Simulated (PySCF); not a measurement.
NMR shielding calculation, with input and output: C₁₀H₁₀Cl₄N₂Si

- system: C₁₀H₁₀Cl₄N₂Si (trans-Si(py)2Cl4)
- method: GIAO PBE0/pcSseg-1 NMR shielding, non-relativistic, gas phase (PySCF 2.14.0)

The geometry comes from this level: PBE0-D3(BJ)/def2-SVP. It belongs to a series of runs on one base structure; here: trans, py. Figures and captions count atoms from 1; the log counts them from 0 in places.

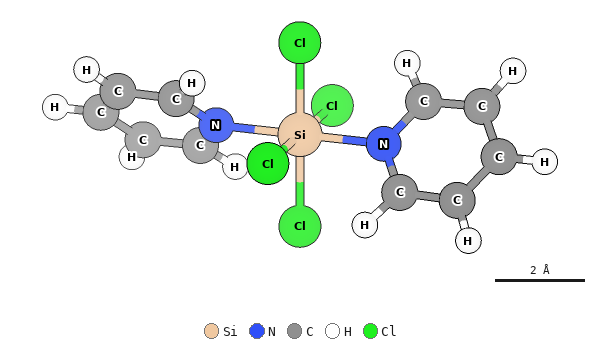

**Figure 1.** The input geometry (ball-and-stick view, seen at a tilt). Bond lengths as drawn: Cl–Si 2.19 Å, C–C 1.39 Å, C–H 1.09 Å, C–N 1.34 Å and N–Si 2.01 Å.

## The input
```
{"job": {"kind": "nmr", "xc": "PBE0", "basis": "pcSseg-1"}, "charge": 0, "multiplicity": 1}
Si    -0.004851    -0.001746     0.000621
N     -0.012141    -0.002875     2.006036
C      0.843163     0.776017     2.680790
C      0.866910     0.801345     4.067428
C     -0.022982    -0.004526     4.771827
C     -0.907259    -0.809470     4.059473
C     -0.872847    -0.782492     2.673132
H      1.514174     1.383392     2.072477
H      1.579645     1.449547     4.578828
H     -0.027352    -0.005143     5.864427
H     -1.623821    -1.458507     4.564492
H     -1.538958    -1.389091     2.058803
N      0.001668    -0.000759    -2.004743
C     -0.770354     0.862691    -2.677171
C     -0.791894     0.892827    -4.063711
C      0.010500     0.001603    -4.770254
C      0.808280    -0.890885    -4.060166
C      0.777992    -0.863009    -2.673700
H     -1.375649     1.533895    -2.067136
H     -1.435056     1.611408    -4.573369
H      0.013952     0.002545    -5.862853
H      1.454548    -1.608760    -4.566924
H      1.379261    -1.535521    -2.061113
Cl     2.178794    -0.102068     0.005874
Cl    -2.188436     0.098024    -0.009391
Cl     0.094909     2.182563     0.005301
Cl    -0.104769    -2.186585     0.001440
```

The first line tells a small driver script what to run in PySCF; the rest is the geometry in Å.

Machine: 2 CPU threads, shared host.

Launch command:
```bash
OMP_NUM_THREADS=2 python <driver script> task.json out
```

## What the program printed
```
coarse grid: 27304 points
cycle   1  E = -2625.4226156144  dE =  2.812e+00  |g| = 6.326e-01  |ddm| = 5.296e+00
cycle   2  E = -2625.3242354526  dE =  9.838e-02  |g| = 9.456e-01  |ddm| = 2.058e+00
cycle   3  E = -2625.5249578143  dE = -2.007e-01  |g| = 2.197e-01  |ddm| = 1.311e+00
cycle   4  E = -2625.5364888446  dE = -1.153e-02  |g| = 6.442e-02  |ddm| = 2.936e-01
cycle   5  E = -2625.5372829699  dE = -7.941e-04  |g| = 2.049e-02  |ddm| = 5.135e-02
cycle   6  E = -2625.5373855034  dE = -1.025e-04  |g| = 3.453e-03  |ddm| = 2.963e-02
cycle   7  E = -2625.5373880892  dE = -2.586e-06  |g| = 8.896e-04  |ddm| = 3.769e-03
final grid: 246696 points
cycle   8  E = -2625.6262863560  dE = -8.471e-05  |g| = 9.209e-03  |ddm| = 7.975e-02
cycle   9  E = -2625.6262831207  dE =  3.235e-06  |g| = 9.406e-03  |ddm| = 1.857e-02
cycle  10  E = -2625.6263022347  dE = -1.911e-05  |g| = 2.512e-03  |ddm| = 1.065e-02
cycle  11  E = -2625.6263033586  dE = -1.124e-06  |g| = 7.796e-04  |ddm| = 2.570e-03
cycle  12  E = -2625.6263034946  dE = -1.360e-07  |g| = 1.900e-04  |ddm| = 8.498e-04
cycle  13  E = -2625.6263035036  dE = -8.941e-09  |g| = 5.967e-05  |ddm| = 2.256e-04
cycle  14  E = -2625.6263035045  dE = -9.095e-10  |g| = 1.263e-05  |ddm| = 7.212e-05
```

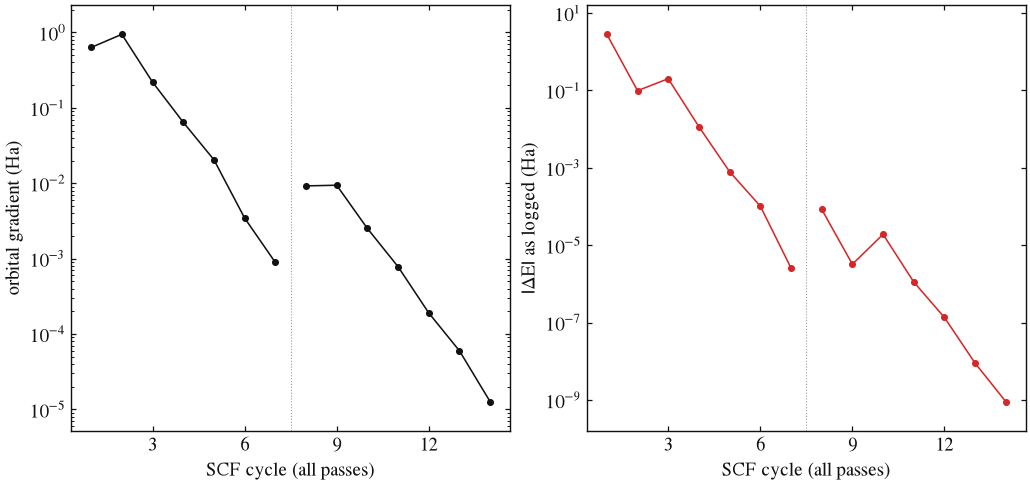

**Figure 2.** Convergence of the self-consistent field: orbital gradient and size of the energy change against the SCF cycle. The dotted line marks the change from a coarse to the final integration grid. The first 7 cycles use a coarse grid, the final grid takes over at cycle 8, and the field converges after 14 cycles in all.

```
converged SCF energy = -2625.6263035045

GIAO shielding tensors (ppm)
atom      isotropic    diamagn.    paramagn.     s11        s22        s33       span
  0 Si     494.204     866.607    -372.403    493.507    493.731    495.374      1.867
  1 N      -41.609     336.507    -378.116   -207.287   -135.503    217.964    425.250
  2 C       27.650     252.276    -224.626    -70.582     -4.848    158.379    228.961
  3 C       57.657     257.117    -199.460    -47.596     45.250    175.317    222.913
  4 C       37.945     252.291    -214.345    -74.378      7.946    180.268    254.646
  5 C       57.668     257.114    -199.446    -47.569     45.253    175.321    222.890
  6 C       27.636     252.247    -224.612    -70.599     -4.872    158.378    228.976
  7 H       21.240      32.320     -11.080     16.238     17.095     30.388     14.150
  8 H       23.827      28.256      -4.428     20.091     24.397     26.994      6.903
  9 H       23.368      25.205      -1.837     20.155     24.186     25.763      5.609
 10 H       23.828      28.240      -4.412     20.089     24.398     26.996      6.907
 11 H       21.237      32.308     -11.072     16.235     17.087     30.388     14.152
 12 N      -41.634     336.525    -378.160   -207.369   -135.470    217.936    425.305
 13 C       27.635     252.252    -224.617    -70.631     -4.830    158.367    228.997
 14 C       57.662     257.116    -199.454    -47.567     45.221    175.331    222.898
 15 C       37.967     252.287    -214.320    -74.348      7.982    180.268    254.616
 16 C       57.656     257.121    -199.464    -47.579     45.222    175.326    222.905
 17 C       27.646     252.256    -224.610    -70.617     -4.814    158.370    228.987
 18 H       21.235      32.311     -11.076     16.232     17.085     30.388     14.156
 19 H       23.828      28.244      -4.416     20.089     24.398     26.997      6.907
 20 H       23.368      25.206      -1.838     20.153     24.188     25.764      5.611
 21 H       23.827      28.248      -4.421     20.089     24.398     26.995      6.906
 22 H       21.238      32.315     -11.077     16.234     17.093     30.387     14.153
 23 Cl     676.263    1151.562    -475.299    438.093    646.869    943.827    505.734
 24 Cl     676.179    1151.545    -475.366    438.107    646.839    943.592    505.485
 25 Cl     676.775    1151.569    -474.795    438.121    648.565    943.638    505.517
 26 Cl     676.608    1151.560    -474.952    437.611    648.485    943.728    506.117
```

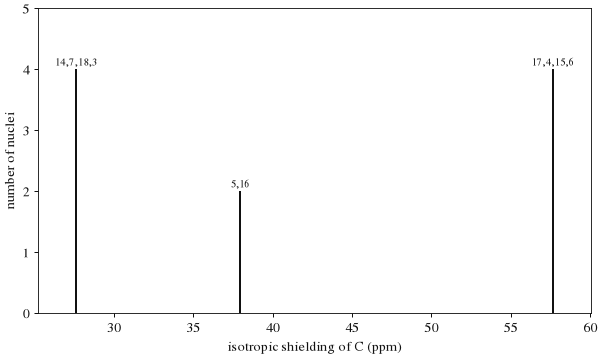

**Figure 3.** Isotropic shieldings of the carbon nuclei in this fixed geometry, labelled by atom number; shielding grows to the right, so chemical shift grows to the left. The least shielded is C14 (27.6 ppm), the most shielded C6 (57.7 ppm).

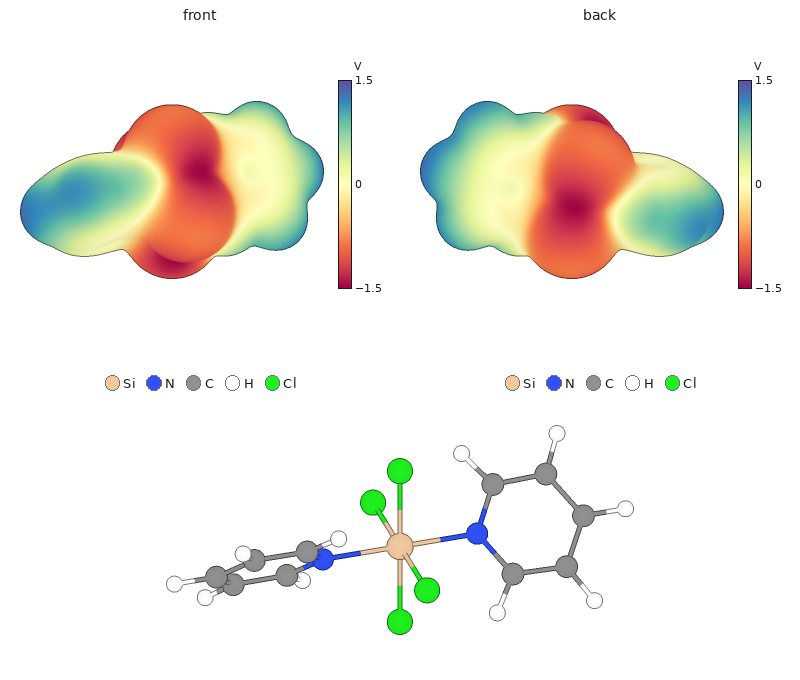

**Figure 4.** The electrostatic potential painted on the density surface at 0.001 e/bohr³, seen at a tilt and from behind; the colour scale runs from red (negative) to blue (positive). The bare structure is drawn below in the same view. A positive charge is drawn to the negative regions and a negative charge to the positive ones.

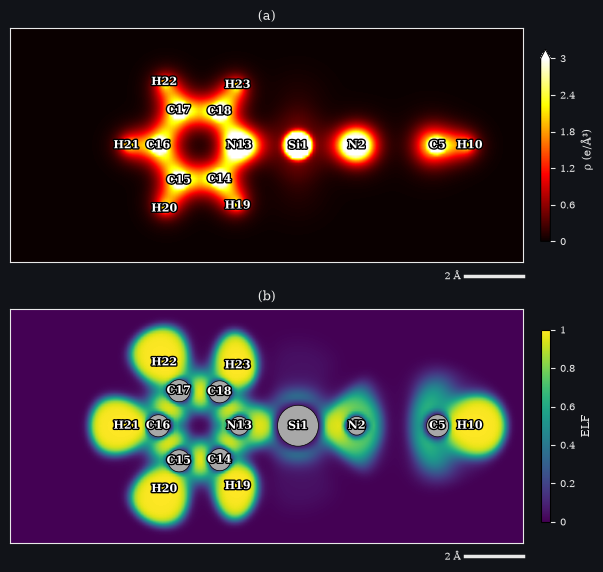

**Figure 5.** (a) total electron density; (b) ELF on the plane of atoms N13, C18 and H23. Grey discs, where drawn, cover atomic cores. Atoms in the plane: Si, N, C and H. C–C (1.39 Å): ρ is about 2.1 e/Å³ halfway; the ELF peaks at about 0.95 between the atoms, which marks a shared electron pair. Si–N (2.01 Å): ρ is about 0.65 e/Å³ halfway; the ELF peaks at about 0.95 between the atoms, which marks a polar covalent bond.

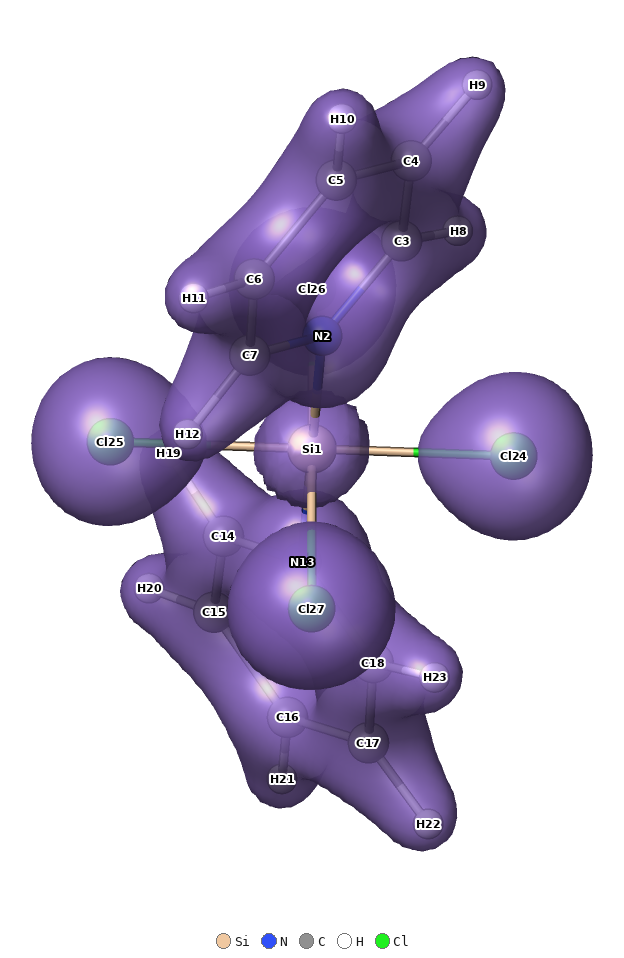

**Figure 6.** Isosurface of the total electron density at 0.8 e/Å³ (purple), seen at an oblique angle. At this value the surface falls into seven separate pieces. It is pinched off along the Si–N (2.01 Å) and Si–Cl (2.19 Å) contacts. On the grid the lowest density along these lines, outside the cores, is 2.3 e/Å³ (C–N, 1.34 Å), 2.1 e/Å³ (C–C, 1.39 Å), 0.5 e/Å³ (Si–N, 2.01 Å) and 0.54 e/Å³ (Si–Cl, 2.19 Å).

## Summary

| quantity | value |
| --- | --- |
| outcome | converged |
| total energy | −2625.626304 hartree |
| HOMO | −7.03 eV |
| LUMO | −2.03 eV |
| dipole moment | 0.01 D |
| isotropic shielding, Si | 494.2 ppm |
| isotropic shielding, N | −41.6 ppm |
| isotropic shielding, C | 27.6 to 57.7 ppm |
| isotropic shielding, H | 21.2 to 23.8 ppm |
| isotropic shielding, Cl | 676.2 to 676.8 ppm |
| wall time | 2.1 min (CPU time 4.6 min) |
| peak memory | 3.3 GiB |

Hardware: 2 threads of Intel Xeon 6975P-C. The machine was shared with other jobs.
